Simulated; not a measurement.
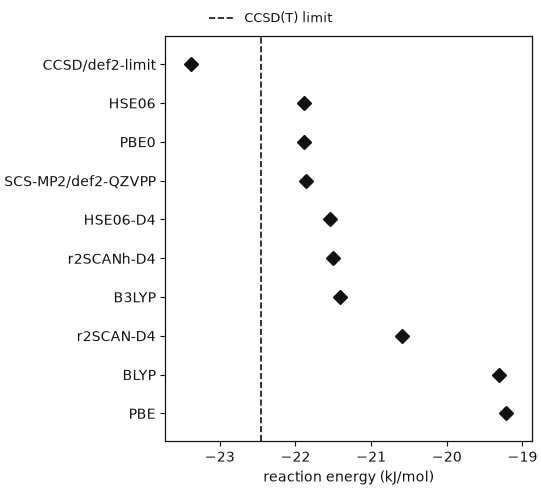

Electronic reaction energy of SiNH₃OClF (N[Si](O)(F)Cl) + CH₇BOSi (BC[SiH2]O) → SiNH₄O₂F (N[Si](O)(O)F) + CH₆BClSi (BC[SiH2]Cl) (SMILES in brackets) at several levels (functionals in def2-TZVPP unless a basis is named), isolated molecules at PBE0-D4 triple-zeta geometries, minima by their frequencies, no zero-point or thermal terms. The line is frozen-core CCSD(T) at the basis limit (MP2 extrapolated from triple and quadruple zeta, plus CCSD(T) less MP2 in a smaller set). No dispersion term is added to HSE06, PBE0, B3LYP, BLYP and PBE. The distance of SCS-MP2/def2-QZVPP to the limit includes basis error.

Which level comes closest to the line (CCSD(T) limit), and which misses most?

Answer. Closest HSE06 (−21.9 kJ/mol), PBE0 (−21.9 kJ/mol) and SCS-MP2/def2-QZVPP (−21.9 kJ/mol), against −22.5 kJ/mol; farthest PBE (−19.2 kJ/mol).

What do zero-point energy and temperature add?

Answer. Zero-point change 1.2 kJ/mol; at 298.15 K and 1 bar the CCSD(T) limit plus thermal terms gives an enthalpy of reaction of −21.7 and a free energy of −20.9 kJ/mol (harmonic PBE0-D4 modes, ideal gas).

Note: one conformer of each flexible molecule.
